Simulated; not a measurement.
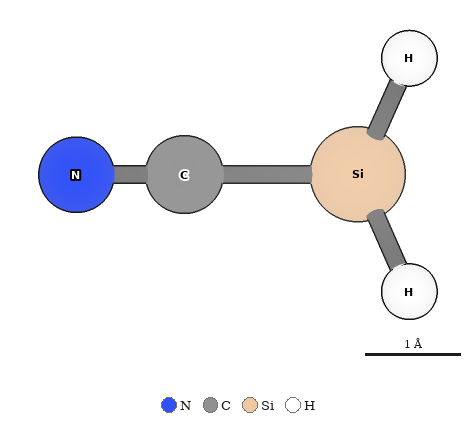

Figure 1. The input geometry (ball-and-stick view, seen on its broad side). Bond lengths as drawn: C–N 1.15 Å, C–Si 1.85 Å and H–Si 1.47 Å.

**Geometry relaxation of CH2NSi**

CH2NSi, multiplicity 2, computed with B3LYP/def2-SVP, UKS.

Figures and captions count atoms from 1; the log counts them from 0 in places.

Output
```
The last accepted step is kept in runs//last_step.txt (removed where the run ends without a failure and the disk answers)
Functional definition: B3LYP
  name "B3LYP"
  parameter a0 = 0.2
  parameter ax = 0.72
  parameter ac = 0.81
  exchange = (1 - a0 - ax)*slater_x + ax*b88_x + a0*exact_x
  correlation = (1 - ac)*vwn_rpa_c + ac*lyp_c
607 factors; integrals over basis functions are off by at most 2.2e-4 eV
mean field evaluation 1: about -10426.1089 eV, gradient 3.0e1 eV
mean field evaluation 2: about -10389.0011 eV, gradient 7.7e1 eV
mean field evaluation 4: about -10430.9523 eV, gradient 6.2e0 eV
mean field evaluation 8: about -10431.2120 eV, gradient 5.7e-2 eV
mean field evaluation 16: about -10431.2121 eV, gradient 1.1e-4 eV
mean field -10431.21205630 eV, -383.3399725396 hartree, gradient 8.5e-5 eV, S^2 0.753158; 0 other end points of the search recorded, 0 dependent functions left out
the calculation of the forces begins
reference -10431.21225070 eV, -383.3399796837 hartree; 15, 14 occupied and 41, 42 virtual orbitals, 607 factors
relax step   1: F+E_penalty+E_count = -10431.21205630 eV  Δ(F+E_penalty+E_count) = +0.000e0 eV  max|allowed force component| = 1.431e0 eV/Å  Δτ_max = 0.0000 Å  (30 SCF iters, accepted)
these checks for a lower state are left out or cut short: starts, cluster_reference, orbital_swaps, neighbouring_geometries, increment
607 factors; integrals over basis functions are off by at most 2.3e-4 eV
mean field -10431.23125620 eV, -383.3406781227 hartree, gradient 1.7e-5 eV, S^2 0.753683; 0 other end points of the search recorded, 0 dependent functions left out
the calculation of the forces begins
reference -10431.23145258 eV, -383.3406853398 hartree; 15, 14 occupied and 41, 42 virtual orbitals, 607 factors
relax step   2: F+E_penalty+E_count = -10431.23125620 eV  Δ(F+E_penalty+E_count) = -1.920e-2 eV  max|allowed force component| = 1.651e-1 eV/Å  Δτ_max = 0.0342 Å  (36 SCF iters, accepted)
these checks for a lower state are left out or cut short: starts, cluster_reference, orbital_swaps, neighbouring_geometries, increment
607 factors; integrals over basis functions are off by at most 2.3e-4 eV
mean field evaluation 32: about -10431.2329 eV, gradient 1.2e-5 eV
mean field -10431.23293277 eV, -383.3407397356 hartree, gradient 1.2e-5 eV, S^2 0.753690; 0 other end points of the search recorded, 0 dependent functions left out
the calculation of the forces begins
reference -10431.23312919 eV, -383.3407469541 hartree; 15, 14 occupied and 41, 42 virtual orbitals, 607 factors
relax step   3: F+E_penalty+E_count = -10431.23293277 eV  Δ(F+E_penalty+E_count) = -1.677e-3 eV  max|allowed force component| = 1.351e-1 eV/Å  Δτ_max = 0.0059 Å  (34 SCF iters, accepted)
these checks for a lower state are left out or cut short: starts, cluster_reference, orbital_swaps, neighbouring_geometries, increment
607 factors; integrals over basis functions are off by at most 2.2e-4 eV
mean field -10431.23622591 eV, -383.3408607565 hartree, gradient 1.8e-5 eV, S^2 0.753851; 0 other end points of the search recorded, 0 dependent functions left out
the calculation of the forces begins
reference -10431.23642253 eV, -383.3408679820 hartree; 15, 14 occupied and 41, 42 virtual orbitals, 607 factors
relax step   4: F+E_penalty+E_count = -10431.23622591 eV  Δ(F+E_penalty+E_count) = -3.293e-3 eV  max|allowed force component| = 1.002e-1 eV/Å  Δτ_max = 0.0296 Å  (34 SCF iters, accepted)
these checks for a lower state are left out or cut short: starts, cluster_reference, orbital_swaps, neighbouring_geometries, increment
607 factors; integrals over basis functions are off by at most 2.2e-4 eV
mean field -10431.23600747 eV, -383.3408527286 hartree, gradient 1.2e-5 eV, S^2 0.753919; 0 other end points of the search recorded, 0 dependent functions left out
the calculation of the forces begins
reference -10431.23620429 eV, -383.3408599619 hartree; 15, 14 occupied and 41, 42 virtual orbitals, 607 factors
relax step   5: F+E_penalty+E_count = -10431.23600747 eV  Δ(F+E_penalty+E_count) = +2.184e-4 eV  max|allowed force component| = 6.725e-2 eV/Å  Δτ_max = 0.0093 Å  (30 SCF iters, rejected (line search))
these checks for a lower state are left out or cut short: starts, cluster_reference, orbital_swaps, neighbouring_geometries, increment
607 factors; integrals over basis functions are off by at most 2.2e-4 eV
mean field -10431.23639233 eV, -383.3408668722 hartree, gradient 1.1e-5 eV, S^2 0.753844; 0 other end points of the search recorded, 0 dependent functions left out
the calculation of the forces begins
reference -10431.23658900 eV, -383.3408740998 hartree; 15, 14 occupied and 41, 42 virtual orbitals, 607 factors
relax step   6: F+E_penalty+E_count = -10431.23639233 eV  Δ(F+E_penalty+E_count) = -1.664e-4 eV  max|allowed force component| = 2.643e-3 eV/Å  Δτ_max = 0.0045 Å  (29 SCF iters, accepted)
607 factors; integrals over basis functions are off by at most 2.2e-4 eV
mean field evaluation 64: about -10431.2364 eV, gradient 6.1e-3 eV
```

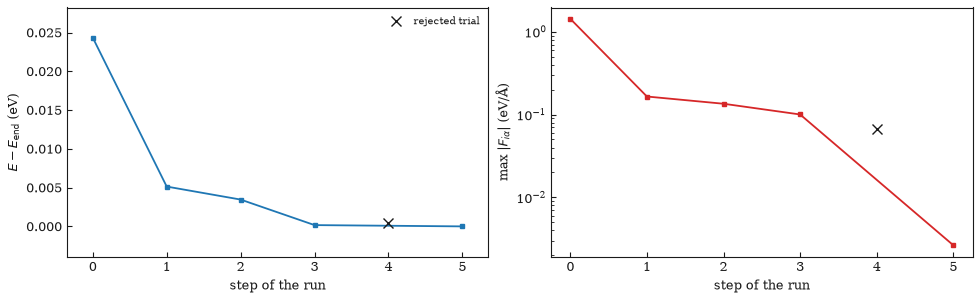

Figure 2. Progress of the relaxation, step by step (the first geometry is step 0 here and step 1 in the log).

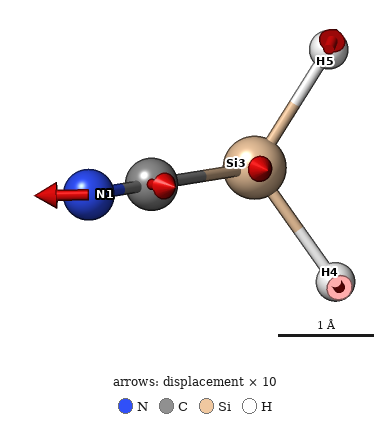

Figure 3. The starting structure with the displacements as red arrows, magnified 10 times (ball-and-stick view, seen at a tilt). The two geometries are laid on each other by the best rigid fit. After 5 geometry steps the energy has fallen by 0.024 eV. Largest force component: 1.4 eV/Å at the start, 0.0026 eV/Å at the end. The line search rejected the trial step at point 4 (counted from 0) and went back. N1 moves most after the best rigid fit: 0.058 Å. Largest moves by element: N 0.058 Å, C 0.051 Å, H 0.043 Å, Si 0.039 Å. Among the contacts that change: N1–C2 1.152 → 1.164 Å, Si3–H4 1.475 → 1.487 Å. Among the angles that change: N1–C2–Si3 179.0° → 175.8°. (Atoms are counted from 1 in the order of the input.)

```
mean field -10431.23639233 eV, -383.3408668722 hartree, gradient 1.1e-5 eV, S^2 0.753844; 1 other end points of the search recorded, 0 dependent functions left out
the calculation of the forces begins
reference -10431.23658900 eV, -383.3408740998 hartree; 15, 14 occupied and 41, 42 virtual orbitals, 607 factors
Total energy: -10431.23658900 eV, -383.3408740998 hartree
Atom 0 at     0.682831    -2.227764     0.865660 Å, force    -0.000910     0.001154    -0.000708 eV/Å
Atom 1 at     0.457032    -1.148721     0.490731 Å, force     0.000644     0.002643    -0.000367 eV/Å
Atom 2 at    -0.018530     0.514475    -0.149182 Å, force     0.001708     0.000055     0.000820 eV/Å
Atom 3 at     0.937662     0.935813    -1.207135 Å, force    -0.001367    -0.001602     0.001453 eV/Å
Atom 4 at    -0.126295     1.473797     0.981826 Å, force    -0.000076    -0.002250    -0.001199 eV/Å
Dipole moment:    -0.157309     0.624395    -0.229914 e Å
```

Trajectory as extended XYZ (Å, eV, eV/Å), 6 frames, from step=1 to step=6
```
5
Properties=species:S:1:pos:R:3:forces:R:3 step=1 energy=-10431.21206
N     0.7184   -2.1817    0.8714    0.3251  -1.4314   0.5096
C     0.4115   -1.1475    0.4684   -0.3117   1.3389  -0.4801
Si   -0.0524    0.5213   -0.1672   -0.0264  -0.1831   0.0307
H     0.9519    0.9125   -1.1739    0.1038   0.0884  -0.2309
H    -0.0967    1.4430    0.9832   -0.0908   0.1872   0.1707
5
Properties=species:S:1:pos:R:3:forces:R:3 step=2 energy=-10431.23126
N     0.7085   -2.2127    0.8743   -0.1196   0.0710  -0.0753
C     0.4213   -1.1563    0.4753    0.1651   0.0023   0.0792
Si   -0.0230    0.5233   -0.1535   -0.0739  -0.1107  -0.0090
H     0.9463    0.9269   -1.2044    0.0166   0.0174  -0.0024
H    -0.1204    1.4664    0.9901    0.0119   0.0200   0.0074
5
Properties=species:S:1:pos:R:3:forces:R:3 step=3 energy=-10431.23293
N     0.7050   -2.2152    0.8732   -0.0960   0.0469  -0.0579
C     0.4266   -1.1554    0.4777    0.1351   0.0017   0.0648
Si   -0.0248    0.5201   -0.1536   -0.0391  -0.0512  -0.0063
H     0.9455    0.9297   -1.2032   -0.0014   0.0020   0.0025
H    -0.1195    1.4683    0.9878    0.0013   0.0006  -0.0031
5
Properties=species:S:1:pos:R:3:forces:R:3 step=4 energy=-10431.23623
N     0.6859   -2.2254    0.8665   -0.0274   0.0823  -0.0335
C     0.4531   -1.1481    0.4887    0.0348  -0.1002   0.0415
Si   -0.0208    0.5148   -0.1503    0.0153   0.0390  -0.0018
H     0.9400    0.9338   -1.2075   -0.0230  -0.0045   0.0210
H    -0.1255    1.4725    0.9845    0.0004  -0.0165  -0.0271
5
Properties=species:S:1:pos:R:3:forces:R:3 step=5 energy=-10431.23601 accepted=F
N     0.6831   -2.2287    0.8660   -0.0167   0.0235  -0.0138
C     0.4549   -1.1503    0.4901    0.0445  -0.0466   0.0329
Si   -0.0126    0.5135   -0.1461   -0.0672   0.0122  -0.0358
H     0.9350    0.9379   -1.2072    0.0327  -0.0012  -0.0185
H    -0.1277    1.4752    0.9791    0.0067   0.0121   0.0352
5
Properties=species:S:1:pos:R:3:forces:R:3 step=6 energy=-10431.23639
N     0.6828   -2.2278    0.8657   -0.0009   0.0012  -0.0007
C     0.4570   -1.1487    0.4907    0.0006   0.0026  -0.0004
Si   -0.0185    0.5145   -0.1492    0.0017   0.0001   0.0008
H     0.9377    0.9358   -1.2071   -0.0014  -0.0016   0.0015
H    -0.1263    1.4738    0.9818   -0.0001  -0.0022  -0.0012
```

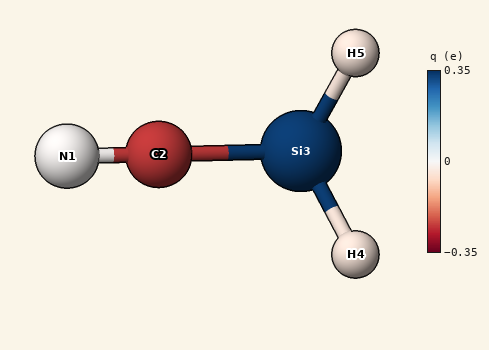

Figure 4. Mulliken charges, as the colour of each atom (ball-and-stick view, seen on its broad side; atoms are numbered from 1 in the order of the input). By element: N −0.01, C −0.24, Si +0.33 and H −0.04 e.

This output came from the following input.

Input
```yaml
crystal:
  periodic: [false, false, false]
  atoms:
    - {symbol: "N", position_ang: [0.718400, -2.181700, 0.871400]}
    - {symbol: C, position_ang: [0.411500, -1.147500, 0.468400]}
    - {symbol: Si, position_ang: [-0.052400, 0.521300, -0.167200]}
    - {symbol: H, position_ang: [0.951900, 0.912500, -1.173900]}
    - {symbol: H, position_ang: [-0.096700, 1.443000, 0.983200]}
basis:
  gaussian:
    orbitals: def2-SVP
magnetization:
  spin_polarized: true
  initial_magnetization: 1
hamiltonian:
  xc: {name: B3LYP}
relax: {}
```

Command:
```bash
dft run run.yaml --threads 1 --pin off --max-ram 3480MiB --events-out events.jsonl --progress --plain --runs-dir runs
```

Summary

```csv
quantity,value
outcome,converged
total energy,−383.340874 hartree
basis functions,56
largest force,0.003 eV/Å
⟨S²⟩,0.754
SCF solution under orbital rotations,stable
dipole moment,3.28 D
hardware,"1 thread of Arm Neoverse V1, 112 GiB of memory available, shared host"
wall time,17 s
peak memory,0.14 GiB
```
